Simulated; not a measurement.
## PbO2 monolayer (2H), mode at Γ of 102.2i cm⁻¹, pattern of space group no. 5: energy from the parent against largest atomic shift, fitted and tested on a withheld row

System: PbO2 monolayer (2H), mode at Γ of 102.2i cm⁻¹, pattern of space group no. 5, 1 Pb and 2 O in the cell. Cell as run: a = 3.273, b = 3.273, c = 28.700 Å, angles 90.0, 90.0, 120.0°, 3 atoms. From the study “What PbO2 monolayer (2H) distorts into”.

Method: DFT PBE, scalar-relativistic, plane waves, PAW. Settings shared by all rows: cutoff 420 eV. Each path keeps the symmetry of its pattern, so a lower phase may lie along a pattern not tried. In a sheet or slab the interpolated bending branch near Γ is rough, since the rotational sum rule isn't imposed. Spin-orbit coupling is left out, which can matter for the heavy elements here. A phonon run warned that its eigensolver left some bands unconverged in a pass. The starting cell was built on a prototype and not taken from a measurement.

Computed values, one withheld:

```
largest atomic shift (Å)  energy from the parent (meV/atom)
                       0                               0.00
                    0.04                              -0.33
                    0.08                                  ?
                    0.14                              -2.47
                    0.22                              -0.61
                    0.32                              16.30
```

Q: Fit the rows given and predict the energy from the parent at largest atomic shift = 0.08 Å.

**Law.** Measured from the parent, where it is zero, the energy is expanded in even powers of the amplitude, as for a mode whose two signs are alike. In symbols, E = c2 u² + c4 u⁴ + c6 u⁶, with energy from the parent in meV/atom.

**Fit.** Least squares on 4 rows gives c2 = -211.926, c4 = 4561.22 and c6 = -9151.8.

```
largest atomic shift (Å)  computed     fit  computed − fit
                    0.04     -0.33  -0.327          -0.003
                    0.14     -2.47  -2.470           0.000
                    0.22     -0.61  -0.610           0.000
                    0.32     16.30  16.300           0.000
```

The quadratic term is negative, so the parent is unstable along this mode; the fit's minimum lies at u = 0.159 Å, 2.59 meV/atom down.

**Prediction.** At largest atomic shift = 0.08 Å the law predicts -1.172 meV/atom. The computed value is -1.17 meV/atom, within one unit of its last digit of the prediction. The row lies between fitted rows, so this is an interpolation.

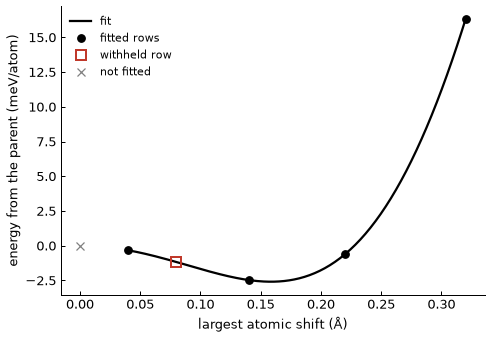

The rows, the fitted law and the withheld row.

Measured cost of this study's runs, whether or not they are used above (PBE, PbO2, 3 atoms, cutoff 420 eV), all on 8 threads of Arm Neoverse V2, shared host:

| run | k-mesh | q-mesh | runs | wall time |
| --- | --- | --- | --- | --- |
| SCF | 6×6×1 | – | 1 | 0.67 s |
| cell relaxation | 6×6×1 | – | 1 | 5.8 s |
| cell relaxation | 15×15×1 | – | 1 | 15 s |
| cell relaxation | 18×18×1 | – | 2 | 14 s to 2.4 min each |
| DFPT phonons | 18×18×1 | – | 1 | 42 s |
| DFPT phonons | 18×18×1 | 6×6×1 | 1 | 9.2 min |
| SCF | 18×18×1 | – | 12 | 2.1 to 8.5 s each |
| cell relaxation | 9×9×1 | – | 1 | 1.8 s |
| DFPT phonons and Raman tensors | 9×9×1 | – | 1 | 3.1 min |

[Logs are printed without paths, hosts, clocks, repeated set-up lines and the standing remarks that a program may print on its own settings, such as how far it seeks lower states.]

[Hosts, paths, dates, database ids (printed as entryN), source tags and the programs' standing remarks are cut or masked in the printed files.]
